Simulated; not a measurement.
# Geometry relaxation of NSF₃

NSF₃, SMILES N#S(F)(F)F, computed with MP2/6-31G*, RHF.

The geometry comes from this level: PBE0-D4/def2-TZVP. Figures and captions count atoms from 1; the log counts them from 0 in places.

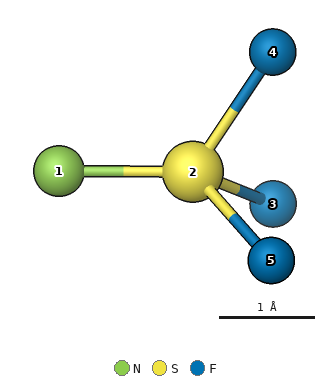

Fig. 1: The structure as given in the input (ball-and-stick view, seen at a tilt; atoms are numbered from 1 in the order of the input). Bond lengths as drawn: F–S 1.55 Å and N–S 1.41 Å.

### Input file
```yaml
crystal:
  periodic: [false, false, false]
  atoms:
    - symbol: "N"
      position_ang: [-0.349630, -0.004150, 1.591380]
    - symbol: S
      position_ang: [-0.047340, -0.000560, 0.215490]
    - symbol: F
      position_ang: [1.023370, -0.939300, -0.408980]
    - symbol: F
      position_ang: [-1.108620, -0.317610, -0.875740]
    - symbol: F
      position_ang: [0.482210, 1.261610, -0.522150]
basis:
  gaussian:
    orbitals: "6-31G*"
correlation:
  method: mp2
relax:
  f_tol: 0.002
output: {orbitals: {seedname: orbitals}}
```

Hardware: 1 thread of Arm Neoverse V1, 24 GiB of memory available, shared host.

Run as:
```bash
dft run molecule.yaml --threads 1 --pin off --max-ram 3480MiB --events-out events.jsonl --progress --plain --runs-dir runs
```

### Log
```
The last accepted step is kept in runs//last_step.txt (removed where the run ends without a failure and the disk answers)
Functional definition: HF
  name "HF"
  exchange = exact_x
  correlation = 0
these checks for a lower state are left out or cut short: cluster_reference
745 factors; integrals over basis functions are off by at most 2.7e-4 eV
mean field evaluation 1: about -20404.8446 eV, gradient 5.6e1 eV
mean field evaluation 2: about -20404.9641 eV, gradient 5.6e1 eV
mean field evaluation 4: about -20410.7326 eV, gradient 5.3e0 eV
mean field evaluation 8: about -20410.8123 eV, gradient 4.8e-1 eV
mean field -20410.81378678 eV, -750.0835717177 hartree, gradient 1.5e-6 eV, S^2 0.000000; 0 other end points of the search recorded, 0 dependent functions left out
9 core orbitals not correlated: weight in the atoms' cores, before any rotation towards them, 1.000 or more for the frozen orbitals, at most 0.000 for the correlated occupied ones
reference -20410.81378678 eV, -750.0835717177 hartree; 16, 16 occupied and 54, 54 virtual orbitals, 745 factors
second order -22.98112912 eV of doubles, -0.00000000 eV of singles
the calculation of the forces begins
mean field evaluation 16: about -20410.6155 eV, gradient 6.9e-1 eV
relax step   1: F+E_penalty+E_count = -20433.79491590 eV  Δ(F+E_penalty+E_count) = +0.000e0 eV  max|allowed force component| = 2.725e0 eV/Å  Δτ_max = 0.0000 Å  (54 SCF iters, accepted)
these checks for a lower state are left out or cut short: starts, cluster_reference, orbital_swaps, neighbouring_geometries, increment
745 factors; integrals over basis functions are off by at most 2.8e-4 eV
mean field -20410.72585737 eV, -750.0803403715 hartree, gradient 1.5e-6 eV, S^2 0.000000; 0 other end points of the search recorded, 0 dependent functions left out
9 core orbitals not correlated: weight in the atoms' cores, before any rotation towards them, 1.000 or more for the frozen orbitals, at most 0.000 for the correlated occupied ones
reference -20410.72585737 eV, -750.0803403715 hartree; 16, 16 occupied and 54, 54 virtual orbitals, 745 factors
second order -23.18063244 eV of doubles, -0.00000000 eV of singles
the calculation of the forces begins
relax step   2: F+E_penalty+E_count = -20433.90648981 eV  Δ(F+E_penalty+E_count) = -1.116e-1 eV  max|allowed force component| = 1.320e0 eV/Å  Δτ_max = 0.0223 Å  (52 SCF iters, accepted)
these checks for a lower state are left out or cut short: starts, cluster_reference, orbital_swaps, neighbouring_geometries, increment
745 factors; integrals over basis functions are off by at most 3.0e-4 eV
mean field evaluation 32: about -20410.5008 eV, gradient 6.6e-4 eV
mean field -20410.50082263 eV, -750.0720704972 hartree, gradient 1.5e-6 eV, S^2 0.000000; 0 other end points of the search recorded, 0 dependent functions left out
9 core orbitals not correlated: weight in the atoms' cores, before any rotation towards them, 1.000 or more for the frozen orbitals, at most 0.000 for the correlated occupied ones
reference -20410.50082263 eV, -750.0720704972 hartree; 16, 16 occupied and 54, 54 virtual orbitals, 745 factors
second order -23.47648408 eV of doubles, -0.00000000 eV of singles
the calculation of the forces begins
relax step   3: F+E_penalty+E_count = -20433.97730671 eV  Δ(F+E_penalty+E_count) = -7.082e-2 eV  max|allowed force component| = 1.764e-1 eV/Å  Δτ_max = 0.0303 Å  (51 SCF iters, accepted)
these checks for a lower state are left out or cut short: starts, cluster_reference, orbital_swaps, neighbouring_geometries, increment
745 factors; integrals over basis functions are off by at most 3.0e-4 eV
mean field -20410.46847941 eV, -750.0708819060 hartree, gradient 1.4e-6 eV, S^2 0.000000; 0 other end points of the search recorded, 0 dependent functions left out
9 core orbitals not correlated: weight in the atoms' cores, before any rotation towards them, 1.000 or more for the frozen orbitals, at most 0.000 for the correlated occupied ones
reference -20410.46847941 eV, -750.0708819060 hartree; 16, 16 occupied and 54, 54 virtual orbitals, 745 factors
second order -23.50971035 eV of doubles, -0.00000000 eV of singles
the calculation of the forces begins
relax step   4: F+E_penalty+E_count = -20433.97818976 eV  Δ(F+E_penalty+E_count) = -8.831e-4 eV  max|allowed force component| = 5.601e-2 eV/Å  Δτ_max = 0.0049 Å  (44 SCF iters, accepted)
these checks for a lower state are left out or cut short: starts, cluster_reference, orbital_swaps, neighbouring_geometries, increment
745 factors; integrals over basis functions are off by at most 3.0e-4 eV
mean field -20410.47501151 eV, -750.0711219560 hartree, gradient 2.0e-6 eV, S^2 0.000000; 0 other end points of the search recorded, 0 dependent functions left out
9 core orbitals not correlated: weight in the atoms' cores, before any rotation towards them, 1.000 or more for the frozen orbitals, at most 0.000 for the correlated occupied ones
reference -20410.47501151 eV, -750.0711219560 hartree; 16, 16 occupied and 54, 54 virtual orbitals, 745 factors
second order -23.50290751 eV of doubles, -0.00000000 eV of singles
the calculation of the forces begins
relax step   5: F+E_penalty+E_count = -20433.97791902 eV  Δ(F+E_penalty+E_count) = +2.707e-4 eV  max|allowed force component| = 2.227e-1 eV/Å  Δτ_max = 0.0033 Å  (43 SCF iters, rejected (line search))
these checks for a lower state are left out or cut short: starts, cluster_reference, orbital_swaps, neighbouring_geometries, increment
745 factors; integrals over basis functions are off by at most 3.0e-4 eV
mean field evaluation 64: about -20410.4692 eV, gradient 2.6e-6 eV
mean field -20410.46918586 eV, -750.0709078674 hartree, gradient 3.9e-6 eV, S^2 0.000000; 0 other end points of the search recorded, 0 dependent functions left out
9 core orbitals not correlated: weight in the atoms' cores, before any rotation towards them, 1.000 or more for the frozen orbitals, at most 0.000 for the correlated occupied ones
reference -20410.46918586 eV, -750.0709078674 hartree; 16, 16 occupied and 54, 54 virtual orbitals, 745 factors
second order -23.50905599 eV of doubles, -0.00000000 eV of singles
the calculation of the forces begins
relax step   6: F+E_penalty+E_count = -20433.97824185 eV  Δ(F+E_penalty+E_count) = -5.209e-5 eV  max|allowed force component| = 2.134e-4 eV/Å  Δτ_max = 0.0011 Å  (37 SCF iters, accepted)
```

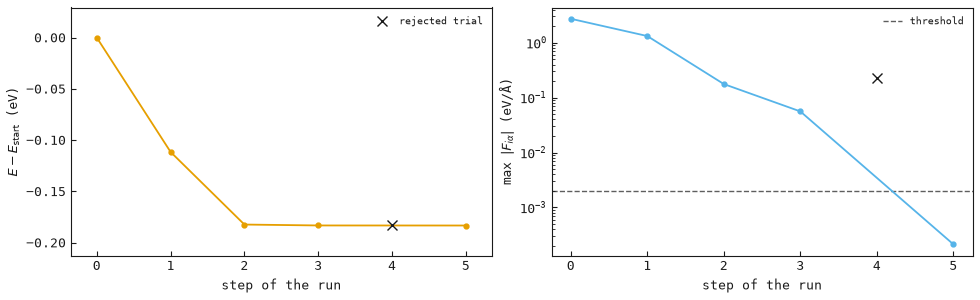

Fig. 2: Progress of the relaxation, step by step (the first geometry is step 0 here and step 1 in the log).

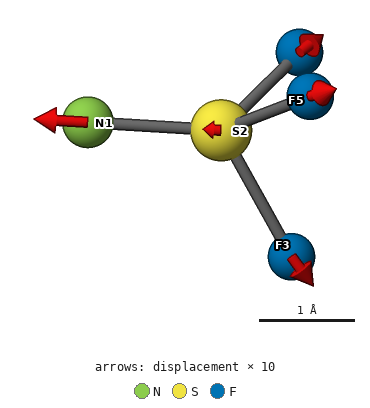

Fig. 3: The starting structure with the displacements as red arrows, magnified 10 times (ball-and-stick view, seen at a tilt). The two geometries are laid on each other by the best rigid fit. The atom that moves furthest after the best rigid fit is N1 (0.058 Å). Largest moves by element: N 0.058 Å, F 0.041 Å, S 0.020 Å. Among the contacts that change: S2–F3 1.555 → 1.606 Å, N1–S2 1.409 → 1.447 Å. Over 5 geometry steps the energy falls by 0.183 eV. The largest force component goes from 2.7 to 0.00021 eV/Å. The line search rejected the trial step at point 4 (counted from 0) and went back. (Atoms are counted from 1 in the order of the input.)

```
these checks for a lower state are left out or cut short: cluster_reference
745 factors; integrals over basis functions are off by at most 3.0e-4 eV
mean field -20410.46918586 eV, -750.0709078674 hartree, gradient 3.9e-6 eV, S^2 0.000000; 1 other end points of the search recorded, 0 dependent functions left out
9 core orbitals not correlated: weight in the atoms' cores, before any rotation towards them, 1.000 or more for the frozen orbitals, at most 0.000 for the correlated occupied ones
reference -20410.46918586 eV, -750.0709078674 hartree; 16, 16 occupied and 54, 54 virtual orbitals, 745 factors
second order -23.50905599 eV of doubles, -0.00000000 eV of singles
the calculation of the forces begins
Total energy: -20433.97824185 eV, -750.9348497401 hartree
Atom 0 at    -0.362131    -0.004292     1.648318 Å, force    -0.000042     0.000003     0.000213 eV/Å
Atom 1 at    -0.051664    -0.000614     0.235155 Å, force     0.000021     0.000009    -0.000045 eV/Å
Atom 2 at     1.050093    -0.961538    -0.429933 Å, force    -0.000012     0.000015    -0.000059 eV/Å
Atom 3 at    -1.132416    -0.325111    -0.907763 Å, force     0.000036     0.000003    -0.000062 eV/Å
Atom 4 at     0.496109     1.291545    -0.545778 Å, force    -0.000003    -0.000030    -0.000047 eV/Å
Dipole moment:     0.055619     0.000659    -0.253163 e Å
Checks for a lower state left out: cluster_reference
```

### Trajectory as extended XYZ (Å, eV, eV/Å), 6 frames, from step=1 to step=6
```
5
Properties=species:S:1:pos:R:3:forces:R:3 step=1 energy=-20433.79492
N    -0.3496   -0.0042    1.5914   -0.5985  -0.0070   2.7247
S    -0.0473   -0.0006    0.2155   -0.0731  -0.0010   0.3323
F     1.0234   -0.9393   -0.4090    1.1976  -1.0256  -0.8077
F    -1.1086   -0.3176   -0.8757   -1.1322  -0.3462  -1.3178
F     0.4822    1.2616   -0.5222    0.6062   1.3797  -0.9314
5
Properties=species:S:1:pos:R:3:forces:R:3 step=2 energy=-20433.90649
N    -0.3544   -0.0042    1.6132   -0.2900  -0.0034   1.3204
S    -0.0483   -0.0006    0.2198   -0.1553  -0.0019   0.7065
F     1.0332   -0.9476   -0.4160    0.7558  -0.6396  -0.5439
F    -1.1177   -0.3204   -0.8868   -0.6974  -0.2158  -0.8621
F     0.4872    1.2728   -0.5301    0.3869   0.8607  -0.6210
5
Properties=species:S:1:pos:R:3:forces:R:3 step=3 energy=-20433.97731
N    -0.3609   -0.0043    1.6427   -0.0387  -0.0004   0.1764
S    -0.0510   -0.0006    0.2322   -0.0132  -0.0002   0.0596
F     1.0497   -0.9618   -0.4270    0.0430  -0.0270  -0.0731
F    -1.1334   -0.3252   -0.9050   -0.0185  -0.0090  -0.0866
F     0.4956    1.2919   -0.5429    0.0274   0.0366  -0.0763
5
Properties=species:S:1:pos:R:3:forces:R:3 step=4 energy=-20433.97819
N    -0.3620   -0.0043    1.6476    0.0030   0.0001  -0.0135
S    -0.0515   -0.0006    0.2342   -0.0123  -0.0002   0.0560
F     1.0506   -0.9622   -0.4292   -0.0052   0.0088  -0.0160
F    -1.1334   -0.3253   -0.9074    0.0147   0.0030  -0.0116
F     0.4962    1.2925   -0.5452   -0.0002  -0.0117  -0.0149
5
Properties=species:S:1:pos:R:3:forces:R:3 step=5 energy=-20433.97792 accepted=F
N    -0.3623   -0.0043    1.6490   -0.0265  -0.0003   0.1205
S    -0.0522   -0.0006    0.2374    0.0490   0.0006  -0.2227
F     1.0491   -0.9603   -0.4312    0.0047  -0.0129   0.0367
F    -1.1305   -0.3247   -0.9084   -0.0245  -0.0045   0.0303
F     0.4958    1.2898   -0.5469   -0.0027   0.0171   0.0352
5
Properties=species:S:1:pos:R:3:forces:R:3 step=6 energy=-20433.97824
N    -0.3621   -0.0043    1.6483    0.0000   0.0000   0.0002
S    -0.0517   -0.0006    0.2352    0.0000   0.0000   0.0000
F     1.0501   -0.9615   -0.4299    0.0000   0.0000  -0.0001
F    -1.1324   -0.3251   -0.9078    0.0000   0.0000  -0.0001
F     0.4961    1.2915   -0.5458    0.0000   0.0000   0.0000
```

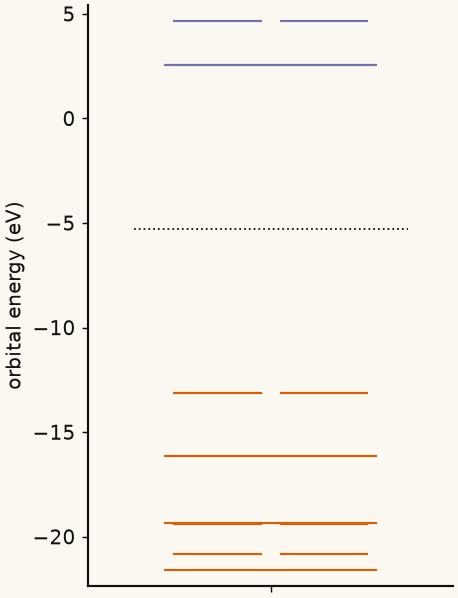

Fig. 4: Orbital energies near the frontier (SCF reference); the dotted line parts filled from empty levels, and levels within 0.02 eV of each other stand side by side. Highest filled −13.13 eV, lowest empty 2.57 eV, 15.70 eV apart.

### Summary

```json
{"quantity": "outcome", "value": "converged"}
{"quantity": "total energy", "value": "−750.934850 hartree"}
{"quantity": "SCF energy", "value": "−750.070908 hartree"}
{"quantity": "MP2 energy", "value": "−750.934850 hartree"}
{"quantity": "correlation energy", "value": "−0.863942 hartree"}
{"quantity": "basis functions", "value": "79"}
{"quantity": "largest force", "value": "0.000 eV/Å"}
{"quantity": "SCF solution under orbital rotations", "value": "stable"}
{"quantity": "HOMO of the SCF reference", "value": "−13.13 eV"}
{"quantity": "LUMO of the SCF reference", "value": "2.57 eV"}
{"quantity": "wall time", "value": "15 s"}
{"quantity": "peak memory", "value": "0.15 GiB"}
```
